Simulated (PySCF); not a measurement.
**Atomic calculation for Pb⁺**

Pb⁺, configuration 1s2 2s2 2p6 3s2 3p6 3d10 4s2 4p6 4d10 4f14 5s2 5p6 5d10 6s2 6p1, multiplicity 2. Computed at this level: unrestricted BHandHLYP, aug-cc-pVDZ-PP with ECP60, scalar-relativistic core potential (PySCF).

### Input file
```python
from pyscf import gto, scf, dft, mp, cc
mol = gto.M(atom="Pb 0 0 0", charge=1, spin=1, symmetry="D2h",
            basis="aug-cc-pVDZ-PP",
            ecp="aug-cc-pVDZ-PP")
mf = dft.UKS(mol, xc="BHANDHLYP")
mf.irrep_nelec = {'Ag': (4, 4), 'B1g': (1, 1), 'B2g': (1, 1), 'B3g': (1, 1), 'B1u': (1, 1), 'B2u': (2, 1), 'B3u': (1, 1)}
mf.kernel()
```

The script is an equivalent of what the driver set up; the driver started from orbitals of its own, so the log can be shorter than this script's would be, and it computed the properties (radii, ⟨L²⟩, response) afterwards. It held the occupations shell by shell, which the script's counts by irreducible representation don't always enforce.

### The program's output (extracts)
```
damping factor = 0
level_shift factor = 0
DIIS = <class 'pyscf.scf.diis.CDIIS'>
diis_start_cycle = 1
diis_space = 10
diis_damp = 0
SCF conv_tol = 1e-09
SCF conv_tol_grad = None
number electrons alpha = 11  beta = 10
XC functionals = BHANDHLYP
    A. D. Becke.,  J. Chem. Phys. 98, 1372 (1993)
    Defined through Gaussian implementation.
cycle= 1 E= -192.463308208671  delta_E= -0.00291  |g|= 0.00791  |ddm|= 0.24
cycle= 2 E= -192.463373740123  delta_E= -6.55e-05  |g|= 0.00135  |ddm|= 0.0399
cycle= 3 E= -192.463376074856  delta_E= -2.33e-06  |g|= 0.000237  |ddm|= 0.011
cycle= 4 E= -192.463376108285  delta_E= -3.34e-08  |g|= 3.95e-05  |ddm|= 0.000746
cycle= 5 E= -192.463376110336  delta_E= -2.05e-09  |g|= 2.71e-06  |ddm|= 0.000406
cycle= 6 E= -192.46337611035  delta_E= -1.4e-11  |g|= 1.99e-07  |ddm|= 3.8e-05
converged SCF energy = -192.46337611035  <S^2> = 0.75219462  2S+1 = 2.0021934
```

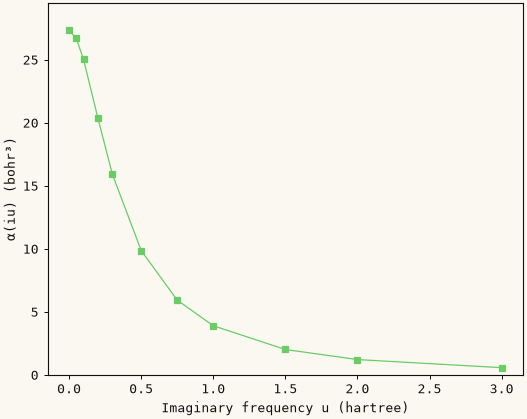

Fig. 1: Dipole polarisability at imaginary frequency of Pb⁺ ([Xe] 4f¹⁴ 5d¹⁰ 6s² 6p). Coupled response at the BHandHLYP level; PySCF, aug-cc-pVDZ-PP with a 60-electron core potential, unrestricted single determinants, no spin-orbit coupling. The static dipole polarisability is 27.3 bohr³; α(iu) falls to half of it near u = 0.36 hartree. The Casimir–Polder integral gives C₆ = 205 hartree bohr⁶ for two such species.

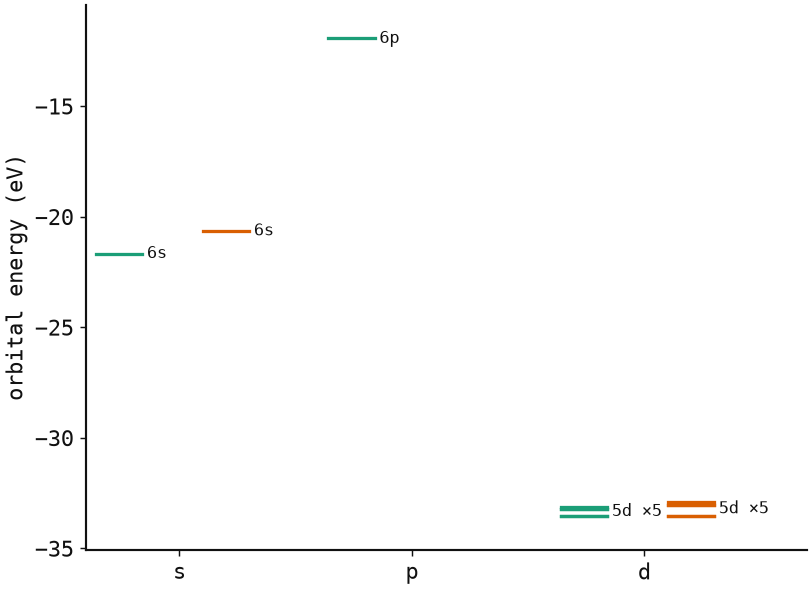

Fig. 2: Orbital energies of the mean field, from the top down to −33.5 eV, by angular momentum, α spin at the left of each column and β at the right; ×n counts the orbitals under one label. The highest filled orbital is 6p α at −11.9 eV, the lowest empty one p α at −8.41 eV.

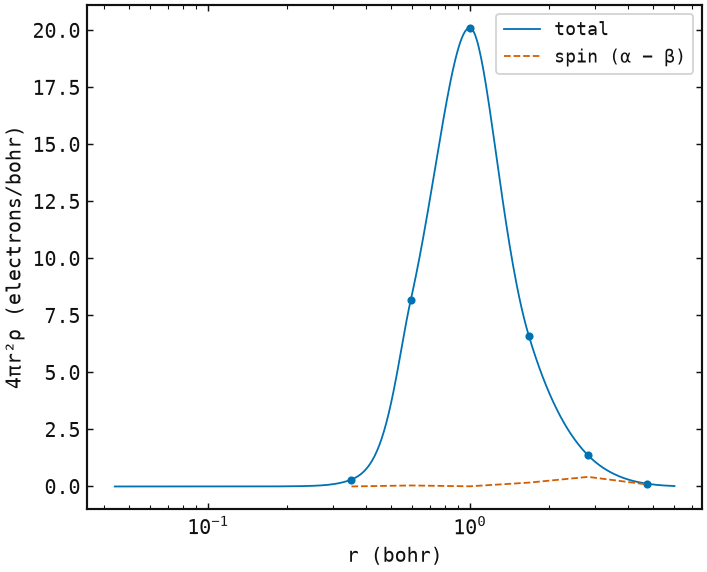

Fig. 3: Spherically averaged radial density 4πr²ρ of the mean field (valence electrons alone, under a core potential) and its spin part; markers are the stored points, which are sparse, and the line is a monotone interpolation between them. The largest stored value is 20.1 electrons/bohr at r = 1.0 bohr. Root-mean-square radii of the shells: 5s 0.921, 5p 1.05, 5d 1.40, 6s 2.43, 6p 3.24 bohr.

### Results in brief

```tsv
quantity	value
outcome	converged
total energy (valence electrons, under a core potential)	−192.463376 hartree
⟨S²⟩	0.752
⟨L²⟩	2.01
static polarisability	27.3 bohr³
C₆ of the like pair	205 hartree bohr⁶
SCF iterations	6
hardware	1 CPU thread, shared host
CPU time	4.5 s (integrals apart)
```
